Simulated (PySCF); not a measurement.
## Run report: C4H6N (charge −1), geometry relaxation

System: C4H6N, charge −1.
Method: PBE0-D3(BJ)/ma-def2-SVP geometry optimisation, gas phase (PySCF 2.14.0).

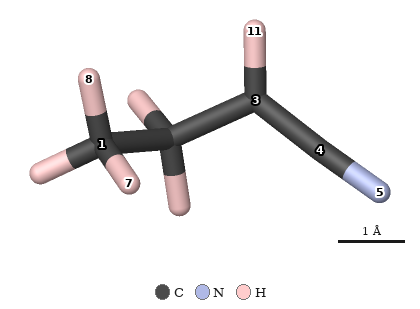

The structure as given in the input (stick view, seen at a tilt; atoms are numbered from 1 in the order of the input). Bond lengths as drawn: C–C 1.35 to 1.55 Å, C–H 1.09 to 1.10 Å and C–N 1.18 Å.

### Input file
```
{"job": {"xc": "PBE0", "basis": "ma-def2-SVP", "d3": "d3bj", "grid": 1, "kind": "geom"}, "charge": -1, "multiplicity": 1}
C     -1.407700    -0.178957     0.182425
C     -0.050092    -0.867694    -0.102942
C      1.021091     0.051375    -0.602950
C      1.798058     0.745787     0.260060
N      2.566707     1.276648     0.975846
H     -2.157700    -0.888877     0.548216
H     -1.272897     0.601411     0.930269
H     -1.791368     0.286151    -0.726788
H     -0.242178    -1.675086    -0.832407
H      0.284214    -1.344673     0.827680
H      0.855178     0.488519    -1.589716
```

The first line tells a small driver script what to run in PySCF; the rest is the geometry in Å.

Run on 1 CPU thread, shared host.

Run as:
```bash
OMP_NUM_THREADS=1 python <driver script> task.json out
```

### Log
```
step   0  E = -210.37240455  max force = 0.020986
step   1  E = -210.37493378  max force = 0.003218
step   2  E = -210.37504198  max force = 0.000734
step   3  E = -210.37508002  max force = 0.000691
step   4  E = -210.37510367  max force = 0.000393
step   5  E = -210.37510826  max force = 0.000186
optimisation converged
```

### Trajectory as extended XYZ (Å, eV, eV/Å), 6 frames, from step=0 to step=5
```
11
Properties=species:S:1:pos:R:3:forces:R:3 step=0 energy=-5724.52471
C    -1.4077   -0.1790    0.1824    0.5974  -0.4578  -0.0858
C    -0.0501   -0.8677   -0.1029   -0.4363   0.4833  -0.0918
C     1.0211    0.0514   -0.6029   -1.0791  -0.7318  -0.8025
C     1.7981    0.7458    0.2601    0.6611   0.0441   0.0625
N     2.5667    1.2767    0.9758    0.5960   0.7258   0.8960
H    -2.1577   -0.8889    0.5482   -0.3618  -0.2708   0.1530
H    -1.2729    0.6014    0.9303    0.0211   0.3439   0.2745
H    -1.7914    0.2862   -0.7268   -0.1460   0.2027  -0.3136
H    -0.2422   -1.6751   -0.8324    0.0122  -0.2009  -0.0270
H     0.2842   -1.3447    0.8277    0.0813  -0.2270   0.1720
H     0.8552    0.4885   -1.5897    0.0542   0.0885  -0.2373
11
Properties=species:S:1:pos:R:3:forces:R:3 step=1 energy=-5724.59353
C    -1.4142   -0.1950    0.2001   -0.0998   0.0740   0.0100
C    -0.0621   -0.8497   -0.1119    0.0074  -0.1655   0.0345
C     1.0072    0.0655   -0.6249   -0.0009  -0.0096  -0.0459
C     1.8461    0.7454    0.2369   -0.0217   0.1585   0.1155
N     2.5616    1.3157    0.9936    0.0430  -0.0669  -0.0451
H    -2.1702   -0.9190    0.5726    0.0469   0.0098  -0.0140
H    -1.2899    0.5964    0.9592   -0.0077  -0.0212  -0.0246
H    -1.8265    0.2866   -0.7046    0.0108  -0.0107   0.0385
H    -0.2504   -1.6756   -0.8339    0.0122   0.0322   0.0433
H     0.2952   -1.3492    0.8118   -0.0161   0.0134  -0.0662
H     0.9043    0.4626   -1.6413    0.0259  -0.0141  -0.0460
11
Properties=species:S:1:pos:R:3:forces:R:3 step=2 energy=-5724.59648
C    -1.4159   -0.1892    0.2090   -0.0111   0.0023  -0.0079
C    -0.0662   -0.8503   -0.1146    0.0004   0.0039   0.0226
C     1.0080    0.0622   -0.6286   -0.0190   0.0340   0.0044
C     1.8392    0.7546    0.2346    0.0195   0.0169   0.0249
N     2.5644    1.3180    0.9873   -0.0220  -0.0218  -0.0377
H    -2.1673   -0.9156    0.5834    0.0094   0.0059   0.0008
H    -1.2849    0.5982    0.9699    0.0021  -0.0115  -0.0050
H    -1.8332    0.2965   -0.6900    0.0043  -0.0029   0.0090
H    -0.2605   -1.6693   -0.8390    0.0009  -0.0021  -0.0087
H     0.2916   -1.3574    0.8027   -0.0031  -0.0056  -0.0045
H     0.9262    0.4355   -1.6570    0.0186  -0.0191   0.0022
11
Properties=species:S:1:pos:R:3:forces:R:3 step=3 energy=-5724.59751
C    -1.4169   -0.1896    0.2174    0.0210  -0.0149  -0.0081
C    -0.0674   -0.8477   -0.1164   -0.0160   0.0199  -0.0047
C     1.0039    0.0675   -0.6317   -0.0220   0.0122   0.0355
C     1.8329    0.7635    0.2301    0.0213  -0.0041  -0.0169
N     2.5575    1.3292    0.9813   -0.0113   0.0023  -0.0092
H    -2.1631   -0.9191    0.5944   -0.0058  -0.0027   0.0055
H    -1.2816    0.5943    0.9804    0.0018   0.0006   0.0054
H    -1.8403    0.2989   -0.6765   -0.0014   0.0035  -0.0063
H    -0.2633   -1.6618   -0.8452   -0.0016  -0.0031  -0.0118
H     0.2929   -1.3612    0.7960    0.0034  -0.0072   0.0128
H     0.9471    0.4106   -1.6715    0.0107  -0.0063  -0.0023
11
Properties=species:S:1:pos:R:3:forces:R:3 step=4 energy=-5724.59815
C    -1.4171   -0.1913    0.2278    0.0124  -0.0088  -0.0021
C    -0.0694   -0.8453   -0.1182   -0.0014   0.0056  -0.0076
C     0.9988    0.0729   -0.6339   -0.0202   0.0038   0.0138
C     1.8272    0.7750    0.2223    0.0120  -0.0130  -0.0199
N     2.5493    1.3478    0.9703    0.0018   0.0152   0.0057
H    -2.1588   -0.9239    0.6078   -0.0058  -0.0026   0.0020
H    -1.2771    0.5885    0.9941    0.0007   0.0037   0.0052
H    -1.8477    0.3015   -0.6603   -0.0019   0.0033  -0.0063
H    -0.2671   -1.6525   -0.8541   -0.0024  -0.0020  -0.0056
H     0.2940   -1.3676    0.7887    0.0015  -0.0025   0.0087
H     0.9696    0.3817   -1.6853    0.0033  -0.0029   0.0061
11
Properties=species:S:1:pos:R:3:forces:R:3 step=5 energy=-5724.59828
C    -1.4167   -0.1939    0.2348    0.0045  -0.0021   0.0006
C    -0.0693   -0.8450   -0.1173   -0.0013  -0.0010  -0.0058
C     0.9947    0.0759   -0.6361   -0.0069  -0.0029   0.0096
C     1.8244    0.7835    0.2136    0.0029  -0.0033  -0.0077
N     2.5452    1.3643    0.9568    0.0037   0.0079   0.0017
H    -2.1564   -0.9284    0.6155   -0.0024  -0.0013   0.0001
H    -1.2750    0.5837    1.0032   -0.0003   0.0021   0.0015
H    -1.8505    0.3013   -0.6504   -0.0005   0.0005  -0.0018
H    -0.2681   -1.6501   -0.8552   -0.0007  -0.0007   0.0002
H     0.2970   -1.3696    0.7876    0.0015   0.0007   0.0029
H     0.9765    0.3661   -1.6927   -0.0004   0.0001  -0.0012
```

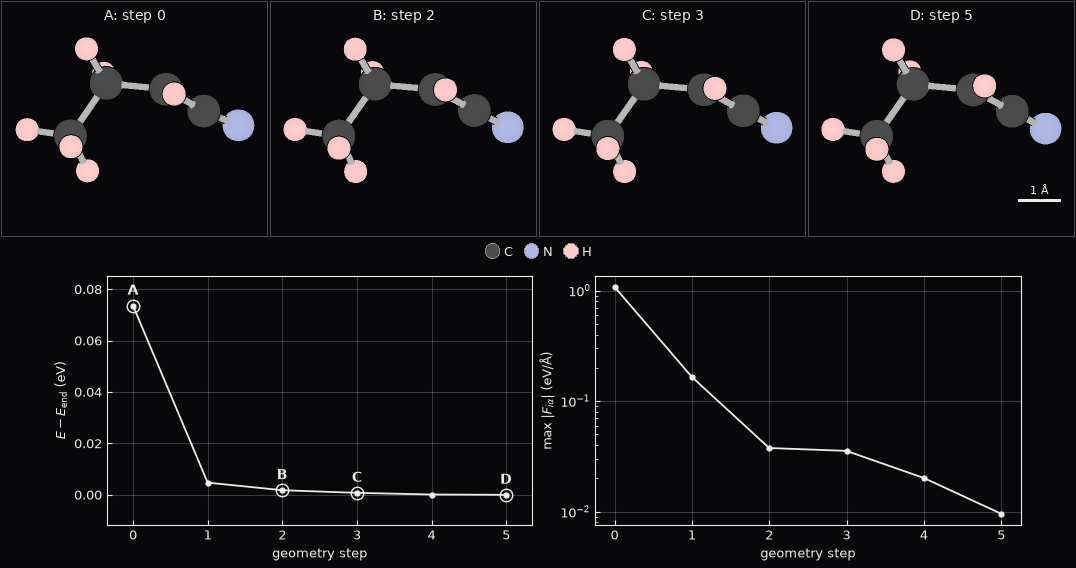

Frames of the relaxation (ball-and-stick view, seen at a tilt) above the curves, on which the letters mark them (steps are counted from 0).

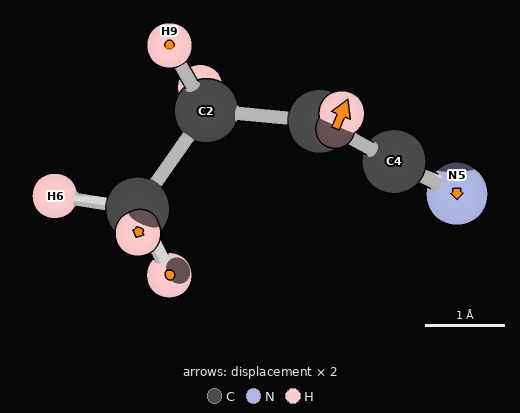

Start (faint) and end (solid) with the displacements as orange arrows, magnified 2 times (ball-and-stick view, seen at a tilt). The two geometries are laid on each other by the best rigid fit. After 5 geometry steps the energy has fallen by 0.074 eV. Largest force component: 1.1 eV/Å at the start, 0.0096 eV/Å at the end. The largest move after the best rigid fit is that of H11, 0.21 Å. By element the largest moves are H 0.21 Å, N 0.08 Å, C 0.04 Å. Distances before and after: C3–C4 1.353 → 1.383 Å, C1–H6 1.096 → 1.110 Å, C1–H7 1.089 → 1.102 Å, C1–C2 1.549 → 1.537 Å. Among the angles that change: C3–C4–N5 174.0° → 178.5°, C2–C3–H11 116.0° → 119.0°, H9–C2–H10 107.2° → 105.0°. (Atoms are counted from 1 in the order of the input.)

### Results in brief

- outcome: converged
- total energy: −210.375108 hartree
- point group: C1
- wall time: 22 s
- peak memory: 0.47 GiB

Hardware used: one thread of Intel Xeon Platinum 8488C. The machine was shared with other jobs.
